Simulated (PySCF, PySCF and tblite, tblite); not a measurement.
# C₅H₁₃O₂+: a path driven as rotation about a bond, and NMR exchange, part 2 of 2

PySCF and tblite. Atoms count from 0. Earlier steps stand in the parts before.

## 7. Shieldings, start: PBE0/pcSseg-1

The job: settings as JSON, then the geometry in Å.

```
{"job": {"kind": "nmr", "xc": "PBE0", "basis": "pcSseg-1", "pop": false}, "charge": 1, "multiplicity": 1}
C     -2.020127    -0.043260    -1.566488
O     -0.769249     0.212911    -0.936918
C     -0.794142     1.287463     0.014959
C      0.529554     1.251660     0.776276
C      0.676396    -0.071737     1.517364
O      0.557961    -1.198204     0.600684
C      1.788081    -1.611035    -0.023041
H     -2.353023     0.841036    -2.110943
H     -2.778641    -0.325535    -0.832448
H     -1.855818    -0.858504    -2.267083
H     -0.919329     2.237364    -0.513299
H     -1.641395     1.154062     0.699191
H      0.558405     2.070508     1.493057
H      1.353202     1.392777     0.074567
H     -0.133878    -0.204151     2.239922
H      1.629979    -0.142193     2.042768
H     -0.103974    -0.778154    -0.168532
H      2.473378    -1.957874     0.749519
H      2.248090    -0.804963    -0.594152
H      1.549382    -2.441495    -0.684981
```

The program printed:

```text
coarse grid: 15664 points
cycle   1  E = -347.9711496111  dE =  9.554e-01  |g| = 4.678e-01  |ddm| = 3.593e+00
cycle   2  E = -347.9635728370  dE =  7.577e-03  |g| = 5.217e-01  |ddm| = 5.921e-01
cycle   3  E = -348.0082984198  dE = -4.473e-02  |g| = 1.053e-01  |ddm| = 3.539e-01
cycle   4  E = -348.0101703094  dE = -1.872e-03  |g| = 2.588e-02  |ddm| = 7.538e-02
cycle   5  E = -348.0102829204  dE = -1.126e-04  |g| = 9.438e-03  |ddm| = 1.896e-02
cycle   6  E = -348.0102976512  dE = -1.473e-05  |g| = 2.737e-03  |ddm| = 6.478e-03
cycle   7  E = -348.0102990296  dE = -1.378e-06  |g| = 5.428e-04  |ddm| = 1.919e-03
final grid: 148296 points
cycle   8  E = -348.0741280836  dE = -4.488e-05  |g| = 1.631e-02  |ddm| = 2.958e-02
cycle   9  E = -348.0740857179  dE =  4.237e-05  |g| = 2.278e-02  |ddm| = 1.951e-02
cycle  10  E = -348.0741763363  dE = -9.062e-05  |g| = 1.594e-03  |ddm| = 1.165e-02
cycle  11  E = -348.0741769116  dE = -5.753e-07  |g| = 1.239e-04  |ddm| = 1.260e-03
cycle  12  E = -348.0741769144  dE = -2.758e-09  |g| = 5.601e-05  |ddm| = 1.300e-04
cycle  13  E = -348.0741769148  dE = -4.186e-10  |g| = 3.120e-05  |ddm| = 5.115e-05
converged SCF energy = -348.0741769148

GIAO shielding tensors (ppm)
atom      isotropic    diamagn.    paramagn.     s11        s22        s33       span
  0 C      123.922     244.280    -120.358     88.877     95.921    186.967     98.090
  1 O      302.638     404.589    -101.951    265.265    308.761    333.887     68.622
  2 C      107.639     248.232    -140.592     73.280     93.837    155.801     82.522
  3 C      160.665     252.097     -91.433    145.051    162.657    174.286     29.236
  4 C      102.975     249.105    -146.130     65.390     85.175    158.360     92.971
  5 O      293.948     399.927    -105.980    255.460    281.839    344.544     89.084
  6 C      124.215     246.741    -122.526     85.287     99.893    187.465    102.177
  7 H       27.691      27.438       0.253     23.985     24.878     34.210     10.225
  8 H       27.965      28.989      -1.023     24.025     25.641     34.231     10.206
  9 H       27.476      28.728      -1.252     23.273     24.923     34.231     10.958
 10 H       27.129      29.865      -2.736     22.744     26.411     32.231      9.487
 11 H       27.743      31.780      -4.037     24.033     27.182     32.013      7.980
 12 H       29.795      29.266       0.529     25.203     26.565     37.619     12.416
 13 H       28.996      31.967      -2.970     25.595     27.642     33.752      8.156
 14 H       26.760      30.264      -3.504     22.576     25.769     31.934      9.358
 15 H       27.266      29.998      -2.732     22.765     26.861     32.170      9.405
 16 H       16.219      28.811     -12.592     -1.810      7.336     43.130     44.940
 17 H       27.674      27.346       0.328     24.088     24.844     34.090     10.002
 18 H       27.508      30.482      -2.974     23.516     25.847     33.160      9.644
 19 H       27.405      28.343      -0.937     23.430     24.701     34.084     10.654
```

It took 24 s on 1 thread of Intel Xeon at 2.80GHz, shared host; peak memory 0.86 GiB.

In short: HOMO -12.94 eV, LUMO -3.31 eV.

## 8. Shieldings, saddle of leg 1: PBE0/pcSseg-1

The job: settings as JSON, then the geometry in Å.

```
{"job": {"kind": "nmr", "xc": "PBE0", "basis": "pcSseg-1", "pop": false}, "charge": 1, "multiplicity": 1}
C     -1.736963     0.102364    -1.865434
O     -0.644926     0.423390    -1.009366
C     -1.020644     1.163405     0.162630
C      0.230757     1.433093     1.006370
C      1.207650     0.243705     1.044683
O      0.541663    -0.968167     0.600410
C      1.432982    -2.050314     0.292961
H     -2.199316     1.016399    -2.239370
H     -2.486607    -0.494532    -1.340427
H     -1.325375    -0.460573    -2.700071
H     -1.484204     2.107972    -0.134036
H     -1.756973     0.583096     0.733511
H     -0.101405     1.690051     2.011047
H      0.762183     2.294177     0.603442
H      1.577341     0.065185     2.056740
H      2.061555     0.434439     0.387608
H      0.001873    -0.584910    -0.286800
H      1.974459    -2.328417     1.196927
H      2.142555    -1.778338    -0.489944
H      0.823395    -2.892026    -0.030880
```

The program printed:

```text
coarse grid: 15664 points
cycle   1  E = -347.9636172726  dE =  9.516e-01  |g| = 4.651e-01  |ddm| = 3.606e+00
cycle   2  E = -347.9562888284  dE =  7.328e-03  |g| = 5.172e-01  |ddm| = 5.830e-01
cycle   3  E = -348.0005117809  dE = -4.422e-02  |g| = 1.031e-01  |ddm| = 3.398e-01
cycle   4  E = -348.0022840024  dE = -1.772e-03  |g| = 2.737e-02  |ddm| = 7.471e-02
cycle   5  E = -348.0024115027  dE = -1.275e-04  |g| = 9.465e-03  |ddm| = 1.997e-02
cycle   6  E = -348.0024263110  dE = -1.481e-05  |g| = 2.816e-03  |ddm| = 6.660e-03
cycle   7  E = -348.0024277704  dE = -1.459e-06  |g| = 5.157e-04  |ddm| = 1.900e-03
final grid: 148296 points
cycle   8  E = -348.0674903879  dE = -4.072e-05  |g| = 1.593e-02  |ddm| = 2.514e-02
cycle   9  E = -348.0674535999  dE =  3.679e-05  |g| = 2.181e-02  |ddm| = 1.852e-02
cycle  10  E = -348.0675364878  dE = -8.289e-05  |g| = 1.610e-03  |ddm| = 1.089e-02
cycle  11  E = -348.0675370730  dE = -5.852e-07  |g| = 9.352e-05  |ddm| = 1.258e-03
cycle  12  E = -348.0675370747  dE = -1.639e-09  |g| = 4.096e-05  |ddm| = 1.067e-04
cycle  13  E = -348.0675370750  dE = -3.021e-10  |g| = 1.696e-05  |ddm| = 3.712e-05
converged SCF energy = -348.0675370750

GIAO shielding tensors (ppm)
atom      isotropic    diamagn.    paramagn.     s11        s22        s33       span
  0 C      124.323     244.644    -120.321     91.243     94.468    187.259     96.015
  1 O      300.227     404.303    -104.076    269.888    298.715    332.078     62.190
  2 C      113.105     250.040    -136.935     73.100     95.323    170.890     97.790
  3 C      162.083     249.635     -87.552    142.747    170.233    173.269     30.522
  4 C      108.278     249.015    -140.737     60.886     90.880    173.068    112.182
  5 O      300.247     402.144    -101.898    264.062    289.885    346.794     82.732
  6 C      122.976     244.874    -121.898     84.084     96.374    188.471    104.387
  7 H       27.672      27.557       0.115     23.947     24.853     34.217     10.270
  8 H       28.050      29.255      -1.206     24.173     25.681     34.295     10.123
  9 H       27.451      28.878      -1.427     23.373     24.860     34.119     10.746
 10 H       27.303      29.805      -2.502     22.965     26.654     32.291      9.326
 11 H       27.675      32.483      -4.808     23.937     27.230     31.857      7.921
 12 H       29.258      29.128       0.130     24.602     26.841     36.331     11.728
 13 H       28.991      29.724      -0.733     24.539     26.821     35.614     11.075
 14 H       26.813      29.283      -2.471     22.203     26.530     31.706      9.503
 15 H       27.456      31.739      -4.282     22.922     27.879     31.568      8.647
 16 H       16.032      28.989     -12.957     -3.549      8.114     43.530     47.079
 17 H       27.474      26.905       0.568     23.908     24.625     33.887      9.979
 18 H       27.848      28.896      -1.049     24.145     25.409     33.989      9.844
 19 H       27.292      28.178      -0.887     23.261     24.590     34.025     10.764
```

Wall time 24 s (1 thread of Intel Xeon at 2.80GHz, shared host); peak memory 0.87 GiB.

This run: HOMO -12.96 eV, LUMO -3.63 eV.

## 9. Kinetics and line shapes

The job: settings as JSON, then the geometry in Å.

```
{"job": {"smiles": "COCCC[OH+]C", "charge": 1, "mult": 1, "motion": "rotation", "what": "single bond", "atoms": [3, 4], "drives": [{"terms": [["t", [2, 3, 4, 5], 0.1111111111111111], ["t", [2, 3, 4, 14], 0.1111111111111111], ["t", [2, 3, 4, 15], 0.1111111111111111], ["t", [12, 3, 4, 5], 0.1111111111111111], ["t", [12, 3, 4, 14], 0.1111111111111111], ["t", [12, 3, 4, 15], 0.1111111111111111], ["t", [13, 3, 4, 5], 0.1111111111111111], ["t", [13, 3, 4, 14], 0.1111111111111111], ["t", [13, 3, 4, 15], 0.1111111111111111]], "by": -120, "n": 8}], "study": "path", "level": {"kind": "nmr", "xc": "PBE0", "basis": "pcSseg-1"}, "fields": [60, 270, 900], "first": 5, "seed": 65, "kind": "path"}, "charge": 1, "multiplicity": 1}
C     -2.020127    -0.043260    -1.566488
O     -0.769249     0.212911    -0.936918
C     -0.794142     1.287463     0.014959
C      0.529554     1.251660     0.776276
C      0.676396    -0.071737     1.517364
O      0.557961    -1.198204     0.600684
C      1.788081    -1.611035    -0.023041
H     -2.353023     0.841036    -2.110943
H     -2.778641    -0.325535    -0.832448
H     -1.855818    -0.858504    -2.267083
H     -0.919329     2.237364    -0.513299
H     -1.641395     1.154062     0.699191
H      0.558405     2.070508     1.493057
H      1.353202     1.392777     0.074567
H     -0.133878    -0.204151     2.239922
H      1.629979    -0.142193     2.042768
H     -0.103974    -0.778154    -0.168532
H      2.473378    -1.957874     0.749519
H      2.248090    -0.804963    -0.594152
H      1.549382    -2.441495    -0.684981
```

The program printed:

```text
stationary points (kcal/mol above the start)
  n  kind          group   xTB      DFT    lowest mode
  0  minimum      C1       0.00     0.00      95.0
  1  saddle       C1       5.10     4.41     -76.8
  2  minimum      C1      -0.00     0.00      95.4

GFN2-xTB energies: T/K, barrier G, reaction G (kcal/mol), k forward, k back (1/s)
 150.00     4.99     0.01   3.38e+05   3.52e+05
 200.00     5.05     0.01   2.53e+07   2.61e+07
 250.00     5.12     0.01   3.45e+08   3.54e+08
 298.15     5.21     0.01    1.9e+09   1.94e+09
 350.00     5.31     0.01   7.08e+09   7.21e+09
 400.00     5.41     0.01   1.84e+10   1.87e+10
 500.00     5.65     0.01   7.04e+10   7.14e+10

PBE0/pcSseg-1 + D3(BJ) energies: T/K, barrier G, reaction G (kcal/mol), k forward, k back (1/s)
 150.00     4.30     0.01   3.43e+06   3.57e+06
 200.00     4.36     0.01   1.44e+08   1.48e+08
 250.00     4.43     0.01   1.39e+09   1.42e+09
 298.15     4.52     0.01   6.08e+09   6.21e+09
 350.00     4.62     0.01   1.91e+10   1.95e+10
 400.00     4.72     0.01   4.38e+10   4.45e+10
 500.00     4.96     0.01   1.41e+11   1.43e+11
```

Barriers by level (kcal/mol; entropies in cal/(mol K)). Zero-point and thermal terms come from xTB in every row. ΔG‡ leaves symmetry out; the rate counts equivalent paths (a factor of 2); effective ΔG‡, where given, is the barrier that would give that rate by Eyring's equation alone:

```
                 level   ΔE‡  with zero-point   ΔH‡   ΔS‡  ΔG‡ (298 K)  ΔE of reaction  k at 298 K (1/s)  effective ΔG‡
              GFN2-xTB  5.10             4.88  4.52  -2.3         5.21            0.00           1.9e+09           4.80
PBE0/pcSseg-1 + D3(BJ)  4.41             4.19  3.83  -2.3         4.52            0.00           6.1e+09           4.11
```

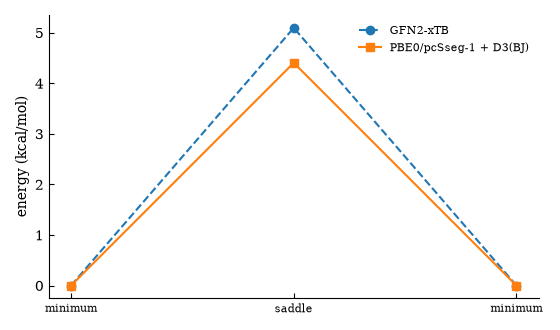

The xTB stationary points, at both levels.

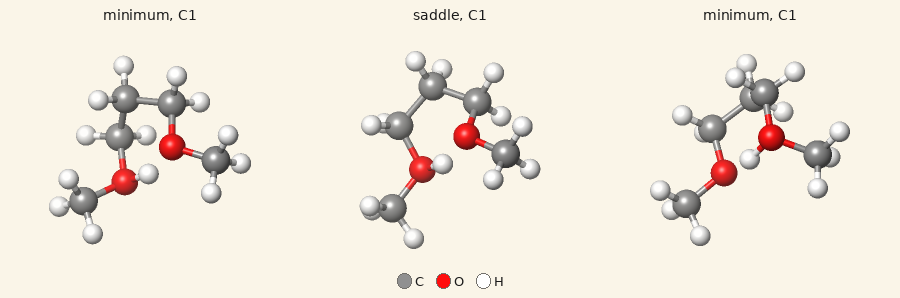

The stationary points in order.

Sites that the driver pairs across this motion, and where their lines would merge (no couplings; faster rotations or exchange between molecules can average them sooner):

```
nucleus                   sites: shielding (ppm)  proton frequency (MHz)  spread (Hz)  coalescence (K)  lines at 298 K
    17O                     O1: 302.6; O5: 293.9                     900         1061              100               1
    13C                     C2: 107.6; C4: 103.0                     900         1056              100               1
     1H                   H12: 29.80; H13: 29.00                     900          719               99               1
     1H                   H11: 27.74; H15: 27.27                     900          430               96               1
     1H                   H10: 27.13; H14: 26.76                     900          332               95               1
     1H  H7, H8, H9: 27.71; H17, H18, H19: 27.53                     900          164               92               1
```

Lines of quadrupolar nuclei are broad, so their coalescence could hardly be seen.

## 10. Results

The summary covers parts 1 to 2.

| quantity | value |
| --- | --- |
| barrier (PBE0/pcSseg-1 + D3(BJ)) | ΔE‡ 4.4, ΔG‡(298 K) 4.5 kcal/mol |
| barrier (GFN2-xTB) | ΔE‡ 5.1 kcal/mol |
| rate at 298 K | 6.1e+09 s⁻¹ |
| end of the path | the start, renumbered or mirrored |
| coalescence of 13C C2 | 100 K at 900 MHz |

What this shows: DFT puts the top 4.4 kcal/mol above the start (xTB: 5.1); the rate from the DFT barrier is 6.1e+09 s⁻¹ at 298 K. An error of 1.4 kcal/mol changes that rate tenfold. The 13C lines of C2 and its partners, 1056 Hz apart at 900 MHz, merge at 100 K, so by this path alone the exchange at 298 K is fast for them; other paths were not followed. It was not proven that each saddle links the two ends. Bonds changed along the way.
